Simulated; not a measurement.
# The puckered SnSe bilayer (AB) under a gate

How does the puckered SnSe bilayer (AB) take up charge from its gate?

Program: an electronic-structure code. Level of theory: plane-wave DFT, LDA, built-in PAW. Results are calculated unless marked as measured.

**1. Set-up**

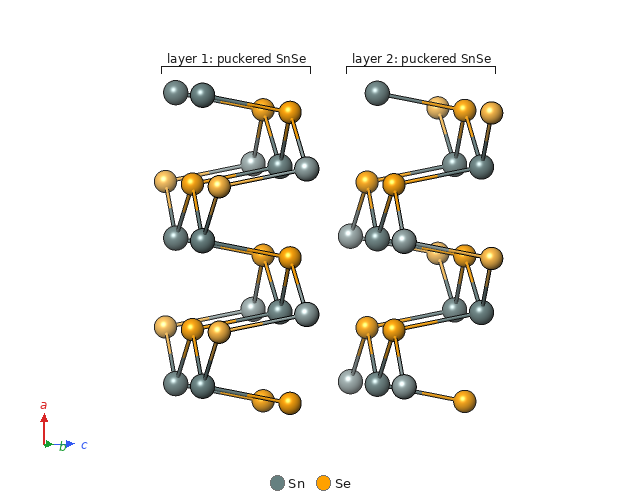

The starting structure, seen from the side, with the c axis across the page (tin teal, selenium orange). 2×1×1 cells are drawn. Some periodic images of atoms are drawn too.

The cell holds 8 atoms: 4 Sn and 4 Se. Cell: a = 4.400 Å, b = 4.290 Å, c = 48.187 Å, α = 90.0°, β = 90.0°, γ = 90.0°. Regions: layer 1: puckered SnSe, 4 atoms (2 Sn and 2 Se); layer 2: puckered SnSe, 4 atoms (2 Sn and 2 Se). Vacuum lies along c.

**2. Relaxing the slab**

The starting cell is a guess, so the in-plane lattice and the atoms are relaxed first, with the slab cut off from its images along the normal.

input.yaml

```yaml
crystal:
  lattice:
    - [4.4, 0.0, 0.0]
    - [0.0, 4.29, 0.0]
    - [0.0, 0.0, 48.1871999996]
  atoms:
    - { symbol: Sn, position: [0.06, 0.0, 0.4108974998] }
    - { symbol: Se, position: [0.44, 0.5, 0.4129727397] }
    - { symbol: Se, position: [0.94, 0.0, 0.4667961616] }
    - { symbol: Sn, position: [0.56, 0.5, 0.4688714015] }
    - { symbol: Sn, position: [0.06, 0.5, 0.5311285985] }
    - { symbol: Se, position: [0.44, 0.0, 0.5332038384] }
    - { symbol: Se, position: [0.94, 0.5, 0.5870272603] }
    - { symbol: Sn, position: [0.56, 0.0, 0.5891025002] }
  periodic: [true, true, false]
kpoints:
  mp_grid: { grid: [8, 8, 1] }
hamiltonian:
  xc: lda
scf:
  occupations: { method: fermi_dirac, width: 0.05 }
  convergence: { dr2_threshold: 1.0e-09 }
relax:
  f_tol: 0.004
  max_steps: 90
  cell: {}
output:
  write_potential: true
  write_density: true
  volumetric_format: npy
```

The run is started by

```console
dft run input.yaml --threads 8 --pin off --max-ram 12288MiB --backend cpu --events-out ev --progress --plain --runs-dir out
```

Numbers of over 12 decimals in the logs are rounded to 6 here.

The program printed:

```text
Warning: relax.cell: scf.convergence.dr2_threshold = 1e-9 eV is looser than the 2.31559201446e-10 eV advised for a relaxation that steers and ends on the stress (1e-10 eV for each atom of the cell: 8, times the square of relax.cell.stress_2d_tol = 0.05 N/m over 18.6 Å (the atoms' height at the walk's start and 5 Å past either face), 2.690e-2 GPa, over a crystal's default 0.05). What an SCF threshold leaves in a stress goes as its square root, and in the free energy as the threshold itself, and one threshold admits the most on a small cell: [figures from the program's tests cut] Set scf.convergence.dr2_threshold to 2.31559201446e-10 eV or tighter. [rest of the remark cut]
Engine: dft, aarch64-unknown-linux-gnu
Pseudopotentials: kind: paw
Pseudopotential: Sn, paw, valence charge 14, recommended cutoff 420 eV (normal), Sn.paw
Pseudopotential: Se, paw, valence charge 16, recommended cutoff 420 eV (normal), Se.paw
Functional definition: SPW92
  exchange = slater_x
  correlation = pw_c
Crystal: 8 atoms, lattice volume = 909.582 Å³
Basis set: ecut = 420 eV, 17829 PW (Γ)
Bands: 72, of which v1, the nominal top of the filled ones, is band 60 counted from 1 (59 counted from 0)
Symmetry: 4 space group operations
Space group: Pmc21 (ITA 26), of the structure as read, at distance tolerance 9.7e-5 Å
k-points: 25 of 64 (time reversal used)
Non-local potential: Sn, projectors of the file, l = 0: 2, l = 1: 2, l = 2: 2, l = 3: 2
Non-local potential: Se, projectors of the file, l = 0: 2, l = 1: 2, l = 2: 3, l = 3: 1
PAW form: soft (Blöchl's): semilocal exchange-correlation on the pseudo side does not see the compensation charge
PAW frozen core: Sn, regenerated for the run's functional, and the local potential with it (the file was generated under x = pbe(κ = 0.804, μ = 0.219515), c = pbe(β = 0.066725))
PAW frozen core: Se, regenerated for the run's functional, and the local potential with it (the file was generated under x = pbe(κ = 0.804, μ = 0.219515), c = pbe(β = 0.066725))
PAW one-centre angular grid: Sn, 590 points (default); XC on 64 Gauss nodes
PAW one-centre angular grid: Se, 590 points (default); XC on 64 Gauss nodes
Initial density: superposition of atomic densities (neutral atoms: chi_scale 0, normalization atom), corrected by the library's trained network
Initial wavefunctions: pseudopotential atomic-orbital guess
Functional: x = slater, c = lda
SCF iter   1: F=—  HF=-45053.703949 eV  |F-HF|=—  |Δ(HF+E_count)|=         —  Δρ=2.67e-3  dr2=5.47e-2  ethr=1.77e-3  ⟨swp⟩=12.5  Hψ=9538  notcnv=0  defer=27
preconditioner: auto → Resta (q_TF=auto, 1.947 Å⁻¹)  ε∞=1.4  [insulator: Δε(μ)=1.112 eV  Ē_g=16.445 eV  σ=0.050 eV  W_gap=1.00  n_scr=108 (ndim 8)  ℏωp=11.0 eV  f_vac=0.738  D(μ)=0.00/eV (n_scr^D=0)  ε∞_Penn≈1.4  vacuum switching on, ρ_ref=2.0e-2 e/Å³]
SCF iter   2: F=—  HF=-45053.687905 eV  |F-HF|=—  |Δ(HF+E_count)|=   1.60e-2  Δρ=1.36e-3  dr2=5.80e-2  ethr=4.56e-5  ⟨swp⟩=3.8  Hψ=3812  notcnv=0  defer=110
SCF iter   3: F=—  HF=-45053.690557 eV  |F-HF|=—  |Δ(HF+E_count)|=   2.65e-3  Δρ=1.05e-3  dr2=8.98e-2  ethr=4.56e-5  ⟨swp⟩=3.0  Hψ=2336  notcnv=0  defer=110
SCF iter   4: F=—  HF=-45053.680347 eV  |F-HF|=—  |Δ(HF+E_count)|=   1.02e-2  Δρ=2.74e-4  dr2=4.31e-4  ethr=4.56e-5  ⟨swp⟩=3.0  Hψ=2272  notcnv=0  defer=110
SCF iter   5: F=—  HF=-45053.680362 eV  |F-HF|=—  |Δ(HF+E_count)|=   1.47e-5  Δρ=9.27e-5  dr2=5.45e-5  ethr=3.59e-7  ⟨swp⟩=3.1  Hψ=3195  notcnv=0  defer=110
SCF iter   6: F=—  HF=-45053.680347 eV  |F-HF|=—  |Δ(HF+E_count)|=   1.42e-5  Δρ=4.01e-5  dr2=1.02e-5  ethr=4.54e-8  ⟨swp⟩=3.0  Hψ=3322  notcnv=0  defer=110
SCF iter   7: F=—  HF=-45053.680396 eV  |F-HF|=—  |Δ(HF+E_count)|=   4.88e-5  Δρ=8.94e-6  dr2=5.89e-7  ethr=8.53e-9  ⟨swp⟩=2.6  Hψ=3097  notcnv=0  defer=110
SCF iter   8: F=—  HF=-45053.680396 eV  |F-HF|=—  |Δ(HF+E_count)|=   1.55e-8  Δρ=4.13e-6  dr2=1.48e-7  ethr=4.91e-10  ⟨swp⟩=3.0  Hψ=3811  notcnv=0  defer=110
SCF iter   9: F=—  HF=-45053.680396 eV  |F-HF|=—  |Δ(HF+E_count)|=   5.84e-8  Δρ=1.65e-6  dr2=1.50e-8  ethr=1.24e-10  ⟨swp⟩=3.0  Hψ=3524  notcnv=0  defer=110
SCF iter  10: F=-45053.680396 eV  HF=-45053.680396 eV  |F-HF|=1.68e-9  |Δ(HF+E_count)|=   7.98e-9  Δρ=2.40e-7  dr2=7.25e-10  ethr=1.00e-12  ⟨swp⟩=10.2  Hψ=13902  notcnv=0
SCF 1 converged in 10 iterations: F = -45053.680396 eV  dr2 = 7.25e-10
  greatest PAW one-centre occupation: 1.000 electrons in one spin orbital (limit 2), on the Se atom at site 6 (counted from 0), in its partial waves of l = 2
relax step   1: F+E_penalty+E_count = -45053.68039623 eV  Δ(F+E_penalty+E_count) = +0.000e0 eV  max|allowed force component| = 5.896e-1 eV/Å  Δτ_max = 0.0000 Å  P = -0.635 N/m  Ω = 909.582 Å³  fix = [c, alpha, beta]  reactions: c +0.000 N/m  (10 SCF iters, accepted)
Crystal: 8 atoms, lattice volume = 873.409 Å³
Basis set: ecut = 420 eV, 16939 PW (Γ)
Initial density: handed on by an earlier stage of this run
Initial wavefunctions: those handed on with the density
iter 1 solved again at ethr=1.21e-4 eV; its pass at ethr=3.10e-3 eV (dr2=1.45e-1 eV) is discarded
SCF iter   1: F=—  HF=-45054.075830 eV  |F-HF|=—  |Δ(HF+E_count)|=         —  Δρ=3.71e-3  dr2=1.47e-1  ethr=1.21e-4  ⟨swp⟩=4.2  Hψ=10394  notcnv=0  defer=1
preconditioner: auto → Resta (q_TF=auto, 1.960 Å⁻¹)  ε∞=1.5  [insulator: Δε(μ)=0.827 eV  Ē_g=16.511 eV  σ=0.050 eV  W_gap=1.00  n_scr=110 (ndim 8)  ℏωp=11.2 eV  f_vac=0.742  D(μ)=0.00/eV (n_scr^D=0)  ε∞_Penn≈1.5  vacuum switching on, ρ_ref=2.0e-2 e/Å³]
SCF iter   2: F=—  HF=-45054.034058 eV  |F-HF|=—  |Δ(HF+E_count)|=   4.18e-2  Δρ=1.67e-3  dr2=2.70e-2  ethr=1.21e-4  ⟨swp⟩=3.6  Hψ=3697  notcnv=0  defer=10
SCF iter   3: F=—  HF=-45054.032996 eV  |F-HF|=—  |Δ(HF+E_count)|=   1.06e-3  Δρ=9.57e-4  dr2=4.65e-2  ethr=2.25e-5  ⟨swp⟩=3.5  Hψ=3358  notcnv=0  defer=15
SCF iter   4: F=—  HF=-45054.029866 eV  |F-HF|=—  |Δ(HF+E_count)|=   3.13e-3  Δρ=4.79e-4  dr2=1.97e-2  ethr=2.25e-5  ⟨swp⟩=3.4  Hψ=2556  notcnv=0  defer=19
SCF iter   5: F=—  HF=-45054.027827 eV  |F-HF|=—  |Δ(HF+E_count)|=   2.04e-3  Δρ=1.86e-4  dr2=1.44e-3  ethr=1.64e-5  ⟨swp⟩=2.0  Hψ=2091  notcnv=0  defer=27
SCF iter   6: F=—  HF=-45054.027722 eV  |F-HF|=—  |Δ(HF+E_count)|=   1.05e-4  Δρ=5.17e-5  dr2=3.12e-5  ethr=1.20e-6  ⟨swp⟩=2.8  Hψ=2598  notcnv=0  defer=27
SCF iter   7: F=—  HF=-45054.027731 eV  |F-HF|=—  |Δ(HF+E_count)|=   9.49e-6  Δρ=1.69e-5  dr2=1.59e-6  ethr=2.60e-8  ⟨swp⟩=3.2  Hψ=3447  notcnv=0  defer=27
SCF iter   8: F=—  HF=-45054.027784 eV  |F-HF|=—  |Δ(HF+E_count)|=   5.23e-5  Δρ=5.25e-6  dr2=4.26e-7  ethr=1.33e-9  ⟨swp⟩=3.0  Hψ=3697  notcnv=0  defer=28
[...]
relax step   5: F+E_penalty+E_count = -45054.06778589 eV  Δ(F+E_penalty+E_count) = -5.435e-3 eV  max|allowed force component| = 2.831e-2 eV/Å  Δτ_max = 0.0648 Å  P = +0.048 N/m  Ω = 844.437 Å³  energy of the carried Pulay correction = +3.292e-3 eV  fix = [c, alpha, beta]  reactions: c +0.000 N/m  (9 SCF iters, accepted)
[...]
relax step   6: F+E_penalty+E_count = -45054.06973961 eV  Δ(F+E_penalty+E_count) = -1.954e-3 eV  max|allowed force component| = 7.425e-3 eV/Å  Δτ_max = 0.0319 Å  P = +0.036 N/m  Ω = 846.841 Å³  energy of the carried Pulay correction = +3.166e-3 eV  fix = [c, alpha, beta]  reactions: c +0.000 N/m  (9 SCF iters, accepted)
[...]
relax step   7: F+E_penalty+E_count = -45054.06982979 eV  Δ(F+E_penalty+E_count) = -9.018e-5 eV  max|allowed force component| = 3.426e-3 eV/Å  Δτ_max = 0.0053 Å  P = +0.004 N/m  Ω = 847.392 Å³  energy of the carried Pulay correction = +3.138e-3 eV  fix = [c, alpha, beta]  reactions: c +0.000 N/m  (7 SCF iters, accepted)
[...]
relax step   8: F+E_penalty+E_count = -45054.06978928 eV  Δ(F+E_penalty+E_count) = +4.051e-5 eV  max|allowed force component| = 7.549e-3 eV/Å  Δτ_max = 0.0046 Å  P = -0.010 N/m  Ω = 847.703 Å³  energy of the carried Pulay correction = +3.121e-3 eV  fix = [c, alpha, beta]  (7 SCF iters, rejected (line search))
[...]
relax step   9: F+E_penalty+E_count = -45054.06982940 eV  Δ(F+E_penalty+E_count) = +3.925e-7 eV  max|allowed force component| = 1.650e-3 eV/Å  Δτ_max = 0.0020 Å  P = -0.001 N/m  Ω = 847.566 Å³  energy of the carried Pulay correction = +3.129e-3 eV  fix = [c, alpha, beta]  reactions: c +0.000 N/m  (7 SCF iters, accepted)
Initial wavefunctions: pseudopotential atomic-orbital guess (no wavefunctions were taken with the density)
iter 1 solved again at ethr=1.34e-6 eV; its pass at ethr=3.10e-3 eV (dr2=1.61e-3 eV) is discarded
SCF iter   1: F=—  HF=-45054.066996 eV  |F-HF|=—  |Δ(HF+E_count)|=         —  Δρ=3.13e-5  dr2=1.15e-6  ethr=1.34e-6  ⟨swp⟩=5.4  Hψ=15228  notcnv=0
eigensolver tolerance schedule: the retry pair's looser diagonalisation over-reported the residual by 1397.71 of it (diagonalisation noise at 1.52 of the residual, at the tolerance the schedule requests for it); recorded, not acted on — ethr = c·dr2/N_el stays at c = 1.0e-1
preconditioner: auto → Resta (q_TF=auto, 1.970 Å⁻¹)  ε∞=1.5  [insulator: Δε(μ)=0.618 eV  Ē_g=16.633 eV  σ=0.050 eV  W_gap=1.00  n_scr=106 (ndim 8)  ℏωp=11.4 eV  f_vac=0.741  D(μ)=0.01/eV (n_scr^D=0)  ε∞_Penn≈1.5  vacuum switching on, ρ_ref=2.0e-2 e/Å³]
SCF iter   2: F=—  HF=-45054.067131 eV  |F-HF|=—  |Δ(HF+E_count)|=   1.35e-4  Δρ=1.62e-5  dr2=4.88e-7  ethr=9.57e-10  ⟨swp⟩=5.6  Hψ=6068  notcnv=0
SCF iter   3: F=—  HF=-45054.067131 eV  |F-HF|=—  |Δ(HF+E_count)|=   3.39e-7  Δρ=5.64e-6  dr2=8.60e-7  ethr=4.06e-10  ⟨swp⟩=3.3  Hψ=3156  notcnv=0
SCF iter   4: F=—  HF=-45054.067131 eV  |F-HF|=—  |Δ(HF+E_count)|=   2.29e-8  Δρ=3.78e-6  dr2=6.48e-7  ethr=4.06e-10  ⟨swp⟩=2.6  Hψ=2285  notcnv=0
SCF iter   5: F=—  HF=-45054.067131 eV  |F-HF|=—  |Δ(HF+E_count)|=   5.27e-8  Δρ=1.83e-6  dr2=5.28e-8  ethr=4.06e-10  ⟨swp⟩=2.0  Hψ=2095  notcnv=0
SCF iter   6: F=—  HF=-45054.067131 eV  |F-HF|=—  |Δ(HF+E_count)|=   1.79e-9  Δρ=4.33e-7  dr2=2.33e-9  ethr=4.40e-11  ⟨swp⟩=2.3  Hψ=2283  notcnv=0
SCF iter   7: F=-45054.067131 eV  HF=-45054.067131 eV  |F-HF|=5.82e-10  |Δ(HF+E_count)|=  4.37e-10  Δρ=7.04e-8  dr2=3.37e-11  ethr=1.00e-12  ⟨swp⟩=17.1  Hψ=13326  notcnv=0
SCF 10 converged in 7 iterations: F = -45054.067131 eV  dr2 = 3.37e-11
relax step  10: F+E_penalty+E_count = -45054.06713124 eV  Δ(F+E_penalty+E_count) = +2.698e-3 eV  max|allowed force component| = 1.339e-3 eV/Å  Δτ_max = 0.0000 Å  P = -0.010 N/m  Ω = 847.566 Å³  fix = [c, alpha, beta]  reactions: c +0.000 N/m  stress off target by 1.29e-2 N/m on what of the cell is left free  SCF on the basis re-selected at this cell (its energy is not comparable with the rows above)  (7 SCF iters)
basis re-selected at this cell: Δ(F+E_penalty+E_count) = +2.698e-3 eV, ΔP = -0.009 N/m vs the last step (what re-selecting the basis moved, of the pressure what is left beyond the Pulay correction that the steps carried, after the strain that the cell walked since its last selection, with what the two solves' SCF thresholds leave and, on support functions, any second-order correction that the steps lacked; it is no m [...]
WARN: The output density's exchange-correlation potential varies sharply where the density is thin. Do not read a vacuum level from v_tot or v_xc, or from such a field of the output density. On a cell that repeats whose density bears no net charge and no dipole along the vacuum's axis use v_es (v_loc + v_h of the components); under efield.dipole_correction with no amplitude use v_es + v_field, which holds any externa [...]
SCF converged after 7 iterations
Free energy (F): -45054.067131 eV
Harris-Foulkes:  -45054.067131 eV  (|F-HF|=5.82e-10)
Internal energy: -45054.067020 eV  (E = F + TS)
E sigma→0 (E₀):  -45054.067076 eV
Entropy (-TS):   -0.000111 eV (-0.014 meV/atom)
Fermi energy:    -4.132328 eV
--- Per-component energies (eV) ---
  E_band       = -3509.942437
  E_kinetic    = 1226.507088
  E_local      = -636062.792258  (includes V_loc(G=0)·N_el)
  E_nonlocal   = -2470.309599
  E_hartree    = 317568.275890
  E_xc         = -1934.934375
  E_vxc        = -792.996776  (∫ρ·V_xc dr)
  E_paw        = -23275.333592  (= ΣΔE_a)
  E_vpaw       = -546.898247  (= ΣTr[D̂ρ^β])
  E_aug_tail   = -0.002437  (compensation charges beyond the density's cutoff)
  E_ewald      = 299883.953221
  E_core_change = 10.569042  (= ΣΔE_core)
  E_smearing   = -0.000111  (= −TS)
  E_closure    = 0.000000  (closes the sum)
  Σ components = -45054.067131   (vs F -45054.067131, Δ=0.00e0)
--- Forces (eV/Å), atoms counted from 1 ---
  atom   1  Sn    -0.00066364     0.00000000     0.00003525
  atom   2  Se     0.00109763     0.00000000     0.00014620
  atom   3  Se    -0.00033957    -0.00000000    -0.00133930
  atom   4  Sn    -0.00012159     0.00000000    -0.00050111
  atom   5  Sn    -0.00012159     0.00000000     0.00050111
  atom   6  Se    -0.00033957    -0.00000000     0.00133930
  atom   7  Se     0.00109763     0.00000000    -0.00014620
  atom   8  Sn    -0.00066364     0.00000000    -0.00003525
  max |Σ_I F_I| component: 5.43e-5 eV/Å
--- 2D stress c σ (N/m, compression-positive) ---
       -0.007703       0.000000       0.000000
        0.000000      -0.012929       0.000000
        0.000000       0.000000       0.000000
  P = ½ c Tr σ = -0.0103 N/m
--- Band table (eV; the first three rows and the last of 25) ---
  k-point 0: bands = [... 56 lower, -6.4391, -6.4072, -5.1092, -5.0772, -3.6565, -1.8758, -1.3878, -1.2736, ... 8 higher]
  k-point 1: bands = [... 56 lower, -6.2690, -6.1102, -5.1624, -5.0945, -3.6303, -1.8097, -1.3921, -1.3521, ... 8 higher]
  k-point 2: bands = [... 56 lower, -5.6020, -5.5610, -5.2642, -5.1066, -3.3858, -2.5711, -2.4085, -2.2249, ... 8 higher]
  k-point 24: bands = [... 56 lower, -6.4390, -6.4390, -6.3524, -6.3524, -1.6848, -1.6848, -1.4076, -1.4076, ... 8 higher]
  the weakly bound empty levels are not read free of the cell's end (no_gap_told)
--- Relaxed structure (9 steps of the walk, 8 accepted, 1 SCFs on fresh bases) ---
  F+E_penalty+E_count = -45054.06713124 eV   max|allowed force component| = 1.339e-3 eV/Å   (the final SCF, on the basis selected at the relaxed cell)
  cell:  # Å, volume = 847.5656 Å³
    - [4.209383, 0.0, 0.0]
    - [0.0, 4.178527, 0.0]
    - [0.0, 0.0, 48.1871999996]
  atoms:
    - { symbol: Sn, position: [0.014666, 0, 0.412107] }
    - { symbol: Se, position: [0.481899, 0.5, 0.415146] }
    - { symbol: Se, position: [0.982624, 0, 0.467596] }
    - { symbol: Sn, position: [0.520812, 0.5, 0.471035] }
    - { symbol: Sn, position: [0.020812, 0.5, 0.528965] }
    - { symbol: Se, position: [0.482624, 0, 0.532404] }
    - { symbol: Se, position: [0.981899, 0.5, 0.584854] }
    - { symbol: Sn, position: [0.514666, 0, 0.587893] }
```

The job ended after 4.4 min (8 threads of Arm Neoverse V1, shared host; peak memory 3.2 GiB; 34 min of CPU time).

The steps of the relaxation:

```csv
step,energy less that of the first step (eV),largest force component (eV/Å),volume (Å³)
1,0.0000,0.5896,909.58
2,-0.3474,0.2041,873.41
3,-0.3764,0.1006,850.81
4,-0.3820,0.0295,851.48
5,-0.3874,0.0283,844.44
6,-0.3893,0.0074,846.84
7,-0.3894,0.0034,847.39
8,-0.3894,0.0075,847.70
9,-0.3894,0.0016,847.57
10*,-0.3867,0.0013,847.57
```

Relaxation steps marked * repeat the geometry before them on a plane-wave basis chosen anew for their cell, so energy and pressure can jump there. Relaxation step 8 was tried and not accepted.

The run keeps the 4 symmetry operations that it works with, so distortions that break them were not tested.

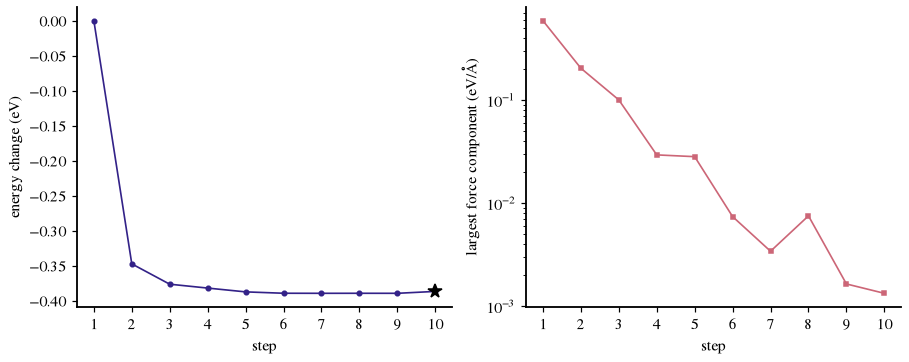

Energy and largest force along the relaxation. Stars mark steps on a basis chosen anew.

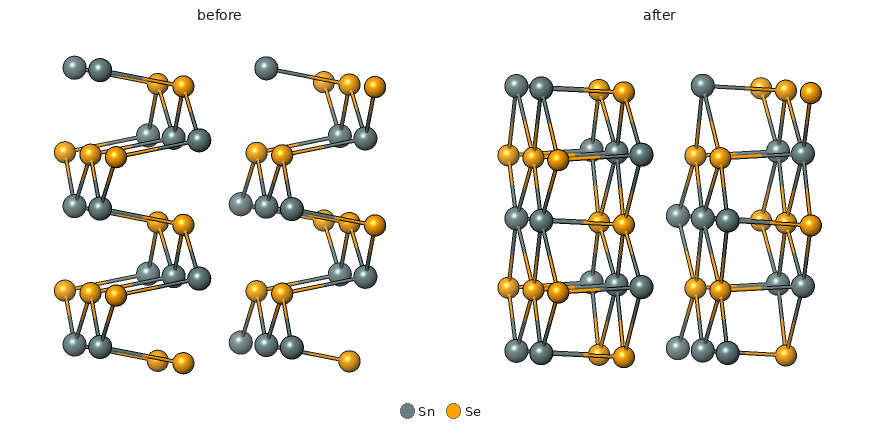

Before and after, at one scale.

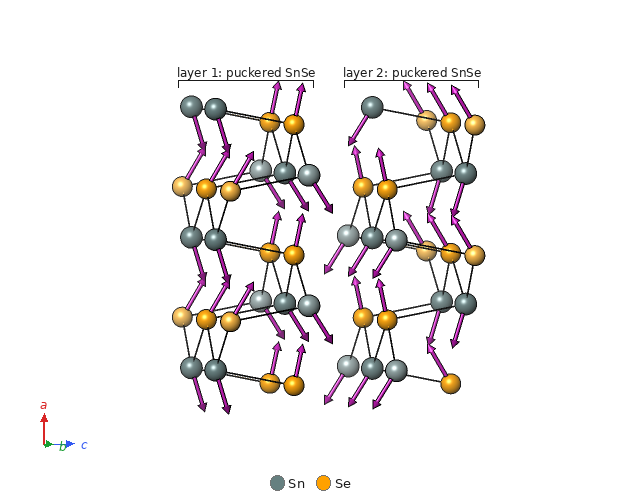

Displacements in the relaxation, exaggerated, measured against the changing cell; the longest in the cell stands for 0.21 Å. 2×1×1 cells are drawn. Some periodic images of atoms are drawn too.

```csv
cell as run,before,after,change
a (Å),4.400,4.209,-4.3 %
b (Å),4.290,4.179,-2.6 %
```

The atoms that moved most (Å, along periodic axes as changes of fractional coordinates times the final cell, across vacuum about the mean position):

```csv
atom,dx,dy,dz,length
Se7,0.176,0.000,-0.105,0.205
Se2,0.176,0.000,0.105,0.205
Sn8,-0.191,0.000,-0.058,0.200
Sn1,-0.191,0.000,0.058,0.200
Sn4,-0.165,0.000,0.104,0.195
Sn5,-0.165,0.000,-0.104,0.195
Se3,0.179,0.000,0.039,0.184
Se6,0.179,0.000,-0.039,0.184
```

Numbers from this step:

| Item | Value |
| --- | --- |
| energy at zero smearing | -45054.0671 eV |

The lattice constant a goes from 4.400 to 4.209 Å.

[end of part 1 of 3]

[Logs are printed without paths, hosts, clocks, repeated set-up lines and the standing remarks that a program may print on its own settings, such as how far it seeks lower states.]

[Hosts, paths, dates, database ids (printed as entryN), source tags and the programs' standing remarks are cut or masked in the printed files.]

[Maps of the electrostatic potential energy from the program leave out the sawtooth potential of an applied field or a dipole correction, so their vacuum need not be flat; planar profiles and work functions include it.]
